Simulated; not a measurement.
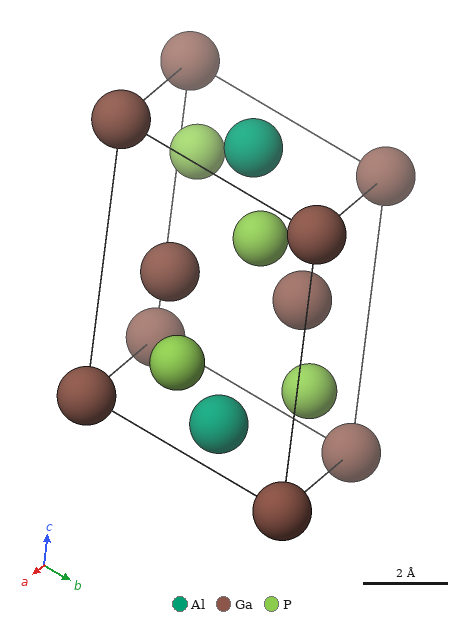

This spheres-only model is shown slightly off an axis. The edges of the cell (the run's own, in a reduced setting) are marked.

```
CELL_PARAMETERS angstrom
5.50726 0.00000 0.00000
0.00000 5.50726 0.00000
-2.75363 -2.75363 5.50708
ATOMIC_POSITIONS crystal
Al 0.50000 0.50000 0.00000
Ga 0.00000 0.00000 0.00000
Ga 0.75000 0.25000 0.50000
Ga 0.25000 0.75000 0.50000
P 0.12565 0.12565 0.75052
P 0.87435 0.37513 0.24948
P 0.62487 0.62487 0.75052
P 0.37513 0.87435 0.24948
```

Setup: unnamed code, DFT PBE, scalar-relativistic, plane waves, PAW; plane waves up to 420 eV, k-points about 0.20 Å⁻¹ apart, Gaussian smearing of 0.02 eV, no spin polarisation.

**Give the Bader charge of each element.**

Al +2.09 e; Ga +0.84 e; P -1.15 e.

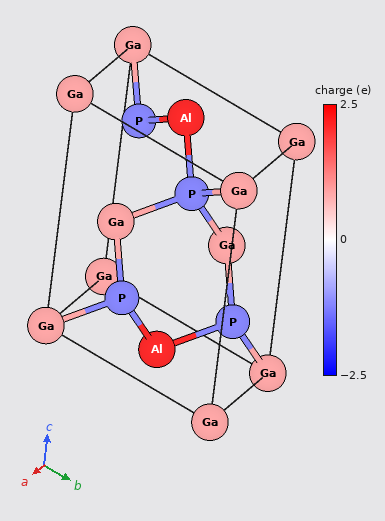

The atoms coloured by those charges.

Provenance: a structure type filled with these elements by a generator (whether the compound takes this form wasn't checked). Earlier steps of the study, as a rule a relaxation of our own, may have changed the cell and positions, so they can lie some per cent off the listed ones. A calculation with the program used it as input.

Time and hardware: the PBE single point behind this (8 atoms in its input) took 1.8 min (wall time) on 4 threads of Arm Neoverse V1, with a peak memory of 1.2 GiB. Command: `dft run input.yaml --threads 4 --pin off --max-ram 8192MiB --backend cpu --events-out ev --progress --plain --runs-dir out`. The host was shared, and the program was a development build.
